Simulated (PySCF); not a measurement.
```xyz
9
charge 0, multiplicity 1
B    -2.4877   -0.3796    0.8046
P    -1.3898   -0.6848   -0.5846
Si    0.4210    0.2565    0.1146
Cl    1.9946    0.4973   -1.2023
H    -2.1469   -0.6387    1.8515
H    -3.5296    0.1323    0.3910
H    -1.8461    0.1868   -1.6199
H     0.8621   -0.7918    0.9293
H     0.1443    1.6290    0.8038
```

Geometry: a frame of a GFN2-xTB molecular-dynamics simulation, not a minimum.

Describe the molecule in this file.

It has 9 atoms: 1 boron, 1 chlorine, 5 hydrogen, 1 phosphorus and 1 silicon (BClH₅PSi). As SMILES it reads `BP[SiH2]Cl`. It has no ring. Among its groups: Si–H bond, B–H bond. Coordination: 1 B trigonal planar; 1 P trigonal pyramidal; 1 Si tetrahedral.

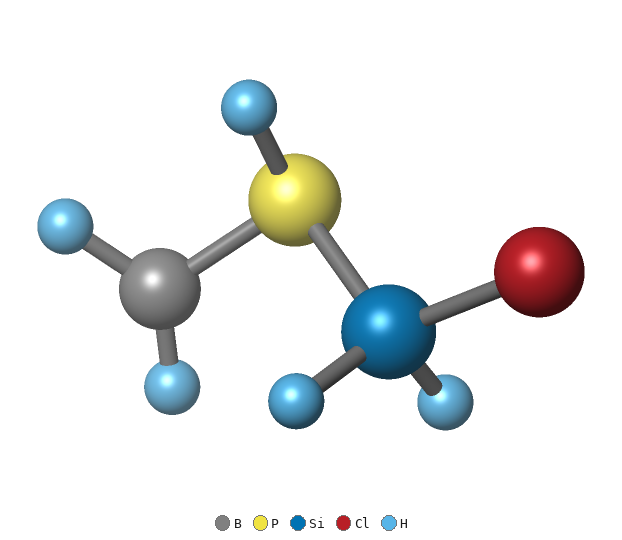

The TDDFT PBE0/def2-SVPD run behind this (9 atoms in its input) needed 6.2 s (wall time) on one thread of Intel Xeon Platinum 8488C, with a peak memory of 0.58 GiB. The host was shared with other jobs.
